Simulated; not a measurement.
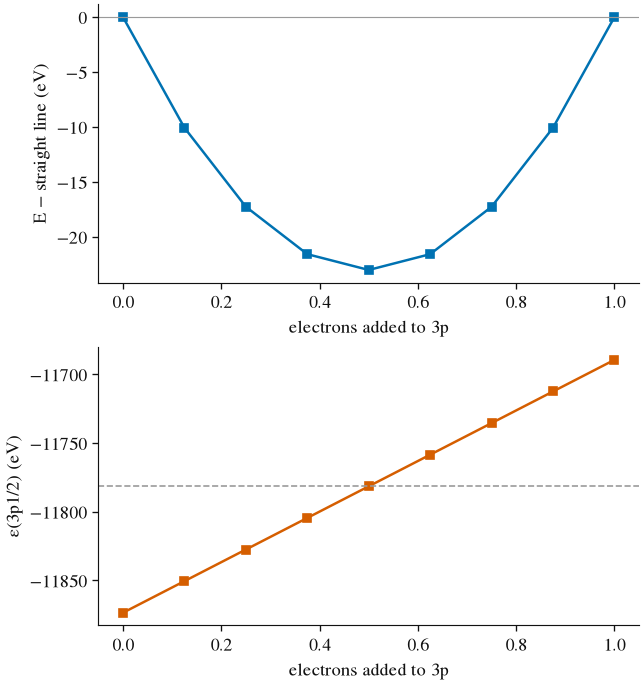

Theory: Dirac Kohn-Sham, PBE, spin-unpolarised, spherical densities, point nucleus (computed with the in-house radial solver). The occupation of the 3p shell is varied from Np⁸⁰⁺ ([Ne] 3s2 3p1 (3p1/2: 1)) to Np⁷⁹⁺ ([Ne] 3s2 3p2 (3p1/2: 2)), with spherical fractional occupations. The plot shows the total energy less the straight line between the end points, and the eigenvalue of 3p1/2 (the dashed line is minus the energy to take the whole electron out).

Is the energy convex or concave in the occupation, and by how much?

The curve is convex (below the straight line), with the largest deviation among the points computed, −23.01 eV, at 0.5. The end points differ by 11.78 keV, the energy to take the electron out. The eigenvalue, which is the slope of the energy (Janak's theorem), moves from −11.87 keV at 0 to −11.69 keV at 1; for a straight line it would stay constant, and a parabola would sag by an eighth of this change, scaled to a whole electron, 23.01 eV. Convexity is the mark of the delocalisation error, which puts fractional charges too low; for p, d and f shells the spherical spreading of the fraction adds to it.

Run times: 9 timed runs behind this took 0.08 to 0.11 s of wall time each (median 0.09 s), on one thread (processor not recorded).
